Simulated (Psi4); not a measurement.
Single-point calculation, with input and output: BH₃F (charge −1) (part 2 of 2)

The same run, continued: BH₃F, charge −1, SMILES [BH3-]F; DLPNO-CCSD(T)/def2-SVP, RHF (Psi4 1.11). The geometry comes from this level: GFN2-xTB.

Geometry of the input (Å):
```
B  -0.0357  0.0293  -0.0339
F  0.8556  -0.7179  0.8270
H  -1.0673  0.2642  0.5881
H  -0.2746  -0.6513  -1.0275
H  0.5221  1.0757  -0.3536
```

Output, continued:
```
    Screened 0 of 49 LMO pairs (0.00 %)
             0 pairs met overlap criteria
             7 pairs met energy criteria

    Screened LMO pair energy =  0.000000000000

  ==> Merging LMO Domains into LMO Pair Domains <==

    Auxiliary BFs per Local MO pair:
      Average =   89 AUX BFs (2 atoms)
      Min     =   48 AUX BFs (1 atoms)
      Max     =  110 AUX BFs (3 atoms)

    Local MOs per Local MO pair:
      Average =    7 LMOs
      Min     =    7 LMOs
      Max     =    7 LMOs

    Projected AOs per Local MO pair:
      Average =   41 PAOs (4 atoms)
      Min     =   33 PAOs (3 atoms)
      Max     =   43 PAOs (5 atoms)

  ==> Transforming 3-Index Integrals to LMO/PAO basis <==

  ==> Initial semi-canonical MP2 prescreening of pairs <==

  ==> Semi-Canonical MP2 Pair Prescreening <==

    Eliminated Pairs (SC-LMP2)         = 0
    Surviving Pairs                    = 49
    Surviving Pairs / Non-dipole Pairs = (100.00 %)
    Eliminated Pair dE                 = 0.000000000000

  ==> Refined Prescreening (Determines Strong and Weak Pairs) <==

    T_CUT_MKN reset to 1.000e-03
    T_CUT_DO  reset to 2.000e-02

  ==> Forming Local MO Domains <==

    Auxiliary BFs per Local MO:
      Average =  122 AUX BFs (3 atoms)
      Min     =   96 AUX BFs (2 atoms)
      Max     =  138 AUX BFs (5 atoms)

    Projected AOs per Local MO:
      Average =   43 PAOs (5 atoms)
      Min     =   43 PAOs (5 atoms)
      Max     =   43 PAOs (5 atoms)

    Local MOs per Local MO:
      Average =    7 LMOs
      Min     =    7 LMOs
      Max     =    7 LMOs

  ==> Merging LMO Domains into LMO Pair Domains <==

    Auxiliary BFs per Local MO pair:
      Average =  131 AUX BFs (4 atoms)
      Min     =   96 AUX BFs (2 atoms)
      Max     =  138 AUX BFs (5 atoms)

    Local MOs per Local MO pair:
      Average =    7 LMOs
      Min     =    7 LMOs
      Max     =    7 LMOs

    Projected AOs per Local MO pair:
      Average =   43 PAOs (5 atoms)
      Min     =   43 PAOs (5 atoms)
      Max     =   43 PAOs (5 atoms)

    Coefficient sparsity in AO -> LMO transform:   0.00 %
    Coefficient sparsity in AO -> PAO transform:   0.00 %
    Coefficient sparsity in combined transforms:   0.00 %

    Storing transformed LMO/LMO, LMO/PAO, and PAO/PAO integrals in sparse format.
    Required memory: 0.002 GiB (0.00 % reduction from dense format)

  ==> Transforming 3-Index Integrals to LMO/PAO basis <==

  ==> Determining Strong and Weak Pairs (Refined Prescreening Step) <==

  ==> Forming Pair Natural Orbitals (for LMP2) <==

    Natural Orbitals per Local MO pair:
      Avg:  27 NOs
      Min:  22 NOs
      Max:  34 NOs

      Avg Occ Number Tol: 1.472e-08
      Min Occ Number Tol: 3.544e-10
      Max Occ Number Tol: 4.857e-08

      Avg Trace Sum: 0.999951
      Min Trace Sum: 0.999870
      Max Trace Sum: 1.000000

      Avg Energy Ratio: 0.999883
      Min Energy Ratio: 0.999701
      Max Energy Ratio: 1.000000

    PNO truncation energy = -0.000004529998

  ==> PNO-LMP2 Memory Estimate <==

    (q | i a) [AUX, LMO, PAO]  :    0.000 [GB]
    X^{PNO}_{u_{ij} a_{ij}}    :    0.000 [GB]
    (i a_{ij} | j b_{ij})      :    0.000 [GB]
    T_{ij}^{a_{ij} b_{ij}}     :    0.000 [GB]
    U_{ij}^{a_{ij} b_{ij}}     :    0.000 [GB]
    PNO overlaps               :    0.002 [GB]
    Total Memory Required      :    0.004 [GB]
    Total Memory Given         :    1.600 [GB]

  ==> Iterative Local MP2 with Pair Natural Orbitals (PNOs) <==

    E_CONVERGENCE = 1.00e-08
    R_CONVERGENCE = 1.00e-08

                         Corr. Energy    Delta E     Max R     Time (s)
  @PNO-LMP2 iter   1:  -0.302326468655 -3.023e-01  1.063e-03        0
  @PNO-LMP2 iter   2:  -0.304854851068 -2.528e-03  2.524e-04        0
  @PNO-LMP2 iter   3:  -0.305035471786 -1.806e-04  6.049e-05        0
  @PNO-LMP2 iter   4:  -0.305056280041 -2.081e-05  1.184e-05        0
  @PNO-LMP2 iter   5:  -0.305058123137 -1.843e-06  1.646e-06        0
  @PNO-LMP2 iter   6:  -0.305058618397 -4.953e-07  2.938e-07        0
  @PNO-LMP2 iter   7:  -0.305058575759  4.264e-08  5.925e-08        0
  @PNO-LMP2 iter   8:  -0.305058543155  3.260e-08  1.129e-08        0
  @PNO-LMP2 iter   9:  -0.305058538148  5.007e-09  2.050e-09        0

  ==> Final Strong and Weak Pairs <==

    Weak Pairs                      = 18
    Strong Pairs                    = 31
    Strong Pairs / Total Pairs      = (63.27 %)

  Total DLPNO-MP2 Correlation Energy:  -0.305063068146
    MP2 Correlation Energy:            -0.305058538148
    Semicanonical MP2 Correction:       0.000000000000
    Dipole Correction:                  0.000000000000
    PNO Truncation Correction:         -0.000004529998

  @Total DLPNO-MP2 Energy: -126.098452404428

   * WARNING: This answer will likely vary from one obtained by a energy('dlpno-mp2') call
                due to lack of a semi-canonical MP2 prescreening step in DLPNO-MP2, as well
                as slightly tighter cutoffs utilized to increase accuracy in the context of CC!!!

    Auxiliary BFs per Local MO:
      Average =  122 AUX BFs (3 atoms)
      Min     =   96 AUX BFs (2 atoms)
      Max     =  138 AUX BFs (5 atoms)

    Projected AOs per Local MO:
      Average =   43 PAOs (5 atoms)
      Min     =   43 PAOs (5 atoms)
      Max     =   43 PAOs (5 atoms)

    Local MOs per Local MO:
      Average =    7 LMOs
      Min     =    7 LMOs
      Max     =    7 LMOs

  ==> Merging LMO Domains into LMO Pair Domains <==

    Auxiliary BFs per Local MO pair:
      Average =  131 AUX BFs (4 atoms)
      Min     =   96 AUX BFs (2 atoms)
      Max     =  138 AUX BFs (5 atoms)

    Local MOs per Local MO pair:
      Average =    7 LMOs
      Min     =    7 LMOs
      Max     =    7 LMOs

    Projected AOs per Local MO pair:
      Average =   43 PAOs (5 atoms)
      Min     =   43 PAOs (5 atoms)
      Max     =   43 PAOs (5 atoms)

  ==> Forming Pair Natural Orbitals (for LCCSD) <==

    Natural Orbitals per Local MO pair:
      Avg:  14 NOs
      Min:  11 NOs
      Max:  22 NOs

      Avg Occ Number Tol: 1.004e-06
      Min Occ Number Tol: 3.114e-08
      Max Occ Number Tol: 1.249e-06

      Avg Trace Sum: 0.992878
      Min Trace Sum: 0.981180
      Max Trace Sum: 0.999990

      Avg Energy Ratio: 0.985614
      Min Energy Ratio: 0.962489
      Max Energy Ratio: 0.999990

    LMP2 Weak Pair energy = -0.006613762369
    PNO truncation energy = -0.000467095616

  ==> Transforming 3-Index Integrals to LMO/LMO basis <==

  ==> Transforming 3-Index Integrals to PAO/PAO basis <==

    * PAO/PAO Integral Memory After Screening: 0.001 [GiB]

  ==> DLPNO-CCSD Memory Requirements <==

    *** Common Quantities ***
    (q | i j) [AUX, LMO]          :    0.000 [GB]
    (q | i a) [AUX, LMO, PAO]     :    0.000 [GB]
    (q | a b) [AUX, PAO]          :    0.001 [GB]
    (k_{ij}, l_{ij})-like         :    0.000 [GB]
    (k_{ij}, c_{ij})-like         :    0.000 [GB]
    (a_{ij}, b_{ij})-like         :    0.001 [GB]
    (a_{ij}, c_{kj})-like         :    0.001 [GB]
    (i a_{ij} | b_{ij}, c_{ij})   :    0.001 [GB]
    (Q_{ij} | k_{ij} i)           :    0.000 [GB]
    (Q_{ij} | a_{ij} i)           :    0.001 [GB]
    (Q_{ij} | m_{ij} a_{ij})      :    0.002 [GB]
    (Q_{ij} | a_{ij} b_{ij})      :    0.006 [GB]

    *** Maximum ERI buffer space of 0.002 [GB] per pair, over 1 threads...

    Buffer Space for ERIs         :    0.002 [GB]
    Total Memory Required (ERIs)  :    0.016 [GB]

    *** Quantities for LCCSD Iterations ***
    PNO overlaps                  :    0.002 [GB]

    *** Maximum CCSD buffer space of 0.001 [GB] per pair, over 1 threads...

    Buffer Space for Iterations   :    0.001 [GB]
    Total Memory Required (LCCSD) :    0.017 [GB]

    Total Memory Given            :    1.600 [GB]

    Using high memory PNO overlap algorithm...

    Storing (Q_{ij}|m_{ij} a_{ij}) integrals in RAM...

    Storing (Q_{ij}|a_{ij} b_{ij}) integrals in RAM...

    Computing integrals in the PNO basis from PAO integrals...

    Integral Computation Complete!!! Time Elapsed:    1 seconds

  ==> Local CCSD <==

    E_CONVERGENCE = 1.00e-06
    R_CONVERGENCE = 1.00e-06

                      Corr. Energy    Delta E     Max R1     Max R2     Time (s)
  @LCCSD iter   1:  -0.319404635333 -3.194e-01  4.829e-03  2.529e-03        0
  @LCCSD iter   2:  -0.326583057247 -7.178e-03  9.126e-04  6.714e-04        0
  @LCCSD iter   3:  -0.327322778661 -7.397e-04  7.248e-04  1.515e-04        0
  @LCCSD iter   4:  -0.327670318204 -3.475e-04  2.379e-04  8.662e-05        0
  @LCCSD iter   5:  -0.327737114290 -6.680e-05  7.028e-05  1.963e-05        0
  @LCCSD iter   6:  -0.327739052892 -1.939e-06  1.934e-05  6.172e-06        0
  @LCCSD iter   7:  -0.327740134845 -1.082e-06  7.468e-06  1.732e-06        0
  @LCCSD iter   8:  -0.327741408293 -1.273e-06  3.806e-06  6.679e-07        0
  @LCCSD iter   9:  -0.327741518425 -1.101e-07  9.651e-07  2.337e-07        0

  T1 Diagnostic: 0.00918725

  Total DLPNO-CCSD Correlation Energy:  -0.328208614041
    CCSD Correlation Energy:            -0.321124016780
    Weak Pair Contribution:             -0.006617501646
    Semicanonical MP2 Correction:        0.000000000000
    Dipole Pair Correction:              0.000000000000
    PNO Truncation Correction:          -0.000467095616

  @Total DLPNO-CCSD Energy: -126.121597950324
    *** Wow, that was fast! A thousand hallelujahs!!!

   --------------------------------------------
                    DLPNO-CCSD(T)
   --------------------------------------------

  DLPNO convergence set to LOOSE.

  Detailed DLPNO thresholds and cutoffs:
    ALGORITHM    = ITERATIVE (T)
    T_CUT_TNO (T0)             = 1.000e-09
    T_CUT_DO_TRIPLES (T0)      = 1.000e-02
    T_CUT_MKN_TRIPLES (T0)     = 1.000e-02
    T_CUT_TRIPLES_WEAK (T0)    = 1.000e-08
    T_CUT_TNO_PRE (T0)         = 1.000e-07
    T_CUT_DO_TRIPLES_PRE (T0)  = 2.000e-02
    T_CUT_MKN_TRIPLES_PRE (T0) = 1.000e-01
    T_CUT_TNO_STRONG (T)       = 1.000e-08
    T_CUT_TNO_WEAK (T)         = 1.000e-07
    F_CUT_T (T)                = 1.000e-03
    T_CUT_ITER (T)             = 1.000e-05
    MIN_TNOS                   =      9
    TRIPLES_MAX_WEAK_PAIRS     =      1

   Starting Triplet Prescreening...
     T_CUT_TNO set to 1.000e-07
     T_CUT_DO  set to 2.000e-02
     T_CUT_MKN set to 1.000e-01

    Number of (Unique) Local MO triplets: 41
    Max Number of Possible (Unique) LMO Triplets: 77 (Ratio: 0.5325)
    Natural Orbitals per Local MO triplet:
      Avg:  21 NOs
      Min:  17 NOs
      Max:  29 NOs

    (Relavent) Semicanonical LCCSD(T0) Computation Complete!!! Time Elapsed:    0 seconds

   Continuing computation with surviving triplets...
     Eliminated all triples with energy less than 1.000e-08 Eh...

    * Energy Contribution From Screened Triplets: 0.000000000000

     T_CUT_TNO (re)set to 1.000e-09
     T_CUT_DO  (re)set to 1.000e-02
     T_CUT_MKN (re)set to 1.000e-02

    Number of (Unique) Local MO triplets: 41
    Max Number of Possible (Unique) LMO Triplets: 77 (Ratio: 0.5325)
    Natural Orbitals per Local MO triplet:
      Avg:  28 NOs
      Min:  24 NOs
      Max:  33 NOs

    (Relavent) Semicanonical LCCSD(T0) Computation Complete!!! Time Elapsed:    0 seconds

    DLPNO-CCSD(T0) Correlation Energy:  -0.325150270751
    * DLPNO-CCSD Contribution:          -0.321124016780
    * DLPNO-(T0) Contribution:          -0.004026253971
    * Screened Triplets Contribution:    0.000000000000

  ==> Computing Full Iterative (T) <==

  ==> Sorting Triplets <==

    Number of Strong Triplets:     32, Total Triplets:     41, Ratio: 0.7805

     T_CUT_TNO (re)set to 1.000e-08 for strong triples
     T_CUT_TNO (re)set to 1.000e-07 for weak triples

    Number of (Unique) Local MO triplets: 41
    Max Number of Possible (Unique) LMO Triplets: 77 (Ratio: 0.5325)
    Natural Orbitals per Local MO triplet:
      Avg:  24 NOs
      Min:  20 NOs
      Max:  30 NOs

  ==> DLPNO-(T) Memory Requirements <==

    (q | i j) integrals    : 0.000 [GB]
    (q | i a) integrals    : 0.000 [GB]
    (q | a b) integrals    : 0.001 [GB]
    W_{ijk}^{abc}          : 0.005 [GB]
    V_{ijk}^{abc}          : 0.005 [GB]
    T_{ijk}^{abc}          : 0.005 [GB]
    Total Memory Required  : 0.017 [GB]
    Total Memory Given     : 1.600 [GB]

    Storing all X_{ijk}^{abc} quantities in RAM...

    (Relavent) Semicanonical LCCSD(T0) Computation Complete!!! Time Elapsed:    0 seconds

  ==> Local CCSD(T) <==

    E_CONVERGENCE = 1.00e-06
    R_CONVERGENCE = 1.00e-06

                         Corr. Energy    Delta E     Max R     Time (s)
  @LCCSD(T) iter   1:  -0.004134306147 -4.134e-03  2.277e-05        1
  @LCCSD(T) iter   2:  -0.004148186187 -1.388e-05  3.583e-06        0
  @LCCSD(T) iter   3:  -0.004148480182 -2.940e-07  2.430e-07        0

    DLPNO-CCSD(T0) energy at looser tolerance:  -0.004014401649
    DLPNO-CCSD(T)  energy at looser tolerance:  -0.004148480182
    * Net Iterative (T) contribution:           -0.000134078533

  Total DLPNO-CCSD(T) Correlation Energy:  -0.332368946545
    DLPNO-CCSD Contribution:               -0.328208614041
    DLPNO-(T) Contribution:                -0.004160332504
    Screened Triplets Contribution:         0.000000000000

  @Total DLPNO-CCSD(T) Energy: -126.125758282828

	total time  =          2 seconds =       0.03 minutes

  Variable Map:
  ----------------------------------------------------------------------------
  "(T) CORRECTION ENERGY"           =>      -0.004160332504
  "CC T1 DIAGNOSTIC"                =>       0.009187245747
  "CCSD CORRELATION ENERGY"         =>      -0.328208614041
  "CCSD TOTAL ENERGY"               =>    -126.121597950324
  "CCSD(T) CORRELATION ENERGY"      =>      -0.332368946545
  "CCSD(T) TOTAL ENERGY"            =>    -126.125758282828
  "CURRENT CORRELATION ENERGY"      =>      -0.332368946545
  "CURRENT ENERGY"                  =>    -126.125758282828
  "CURRENT REFERENCE ENERGY"        =>    -125.793389336283
  "DD SOLVATION ENERGY"             =>       0.000000000000
  "DLPNO DIPOLE ENERGY"             =>       0.000000000000
  "DLPNO LMP2 WEAK PAIR ENERGY"     =>      -0.006617501646
  "DLPNO PNO TRUNCATION ERROR"      =>      -0.000467095616
  "DLPNO SC-LMP2 PAIR ENERGY"       =>       0.000000000000
  "DLPNO SCREENED TRIPLETS ENERGY"  =>       0.000000000000
  "DLPNO SEMICANONICAL (T0) ENERGY" =>      -0.004026253971
  "HF KINETIC ENERGY"               =>     125.601961259656
  "HF POTENTIAL ENERGY"             =>    -251.395350595939
  "HF TOTAL ENERGY"                 =>    -125.793389336283
  "HF VIRIAL RATIO"                 =>       2.001524085092
  "MP2 CORRELATION ENERGY"          =>      -0.305063068146
  "MP2 TOTAL ENERGY"                =>    -126.098452404428
  "NUCLEAR REPULSION ENERGY"        =>      30.284623548233
  "ONE-ELECTRON ENERGY"             =>    -239.229752087902
  "PCM POLARIZATION ENERGY"         =>       0.000000000000
  "PE ENERGY"                       =>       0.000000000000
  "SCF ITERATION ENERGY"            =>    -125.793389336283
  "SCF ITERATIONS"                  =>      10.000000000000
  "SCF TOTAL ENERGY"                =>    -125.793389336283
  "TWO-ELECTRON ENERGY"             =>      83.151739203387
  "XC GRID RADIAL POINTS"           =>      75.000000000000
  "XC GRID SPHERICAL POINTS"        =>     302.000000000000
  "XC GRID TOTAL POINTS"            =>  109500.000000000000

  Array Variable Map:
  ----------------------------------------------------------------------------
  "CURRENT DIPOLE"                  =>      -0.299619912603 ... -0.288111074187 1 by 3
  "SCF DIPOLE"                      =>      -0.299619912603 ... -0.288111074187 1 by 3
  "SCF TOTAL ENERGIES"              =>    -125.078942515653 ... -125.793389336283 1 by 10

    Psi4 run time: 0:00:02.30
```

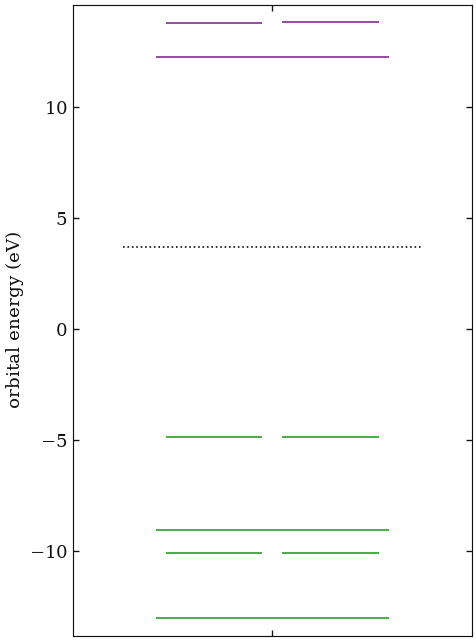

Fig. 1: Orbital energies near the frontier (SCF reference); the dotted line parts filled from empty levels, and levels within 0.02 eV of each other stand side by side. Highest filled −4.84 eV, lowest empty 12.24 eV, 17.08 eV apart.

Key numbers:

```csv
quantity,value
outcome,converged
total energy,−126.125758 hartree
SCF energy,−125.793389 hartree
MP2 energy,−126.098452 hartree
CCSD energy,−126.121598 hartree
correlation energy,−0.332369 hartree
(T) correction,−0.004160 hartree
basis functions,43
T1 diagnostic,0.009
HOMO of the SCF reference,−4.84 eV
LUMO of the SCF reference,12.24 eV
wall time,3.3 s
peak memory,0.21 GiB
```

Notes:

Settings noted for this run: guess set to sap.

Hardware used: one thread of Intel Xeon 6975P-C (Granite Rapids). The host was shared with other jobs.
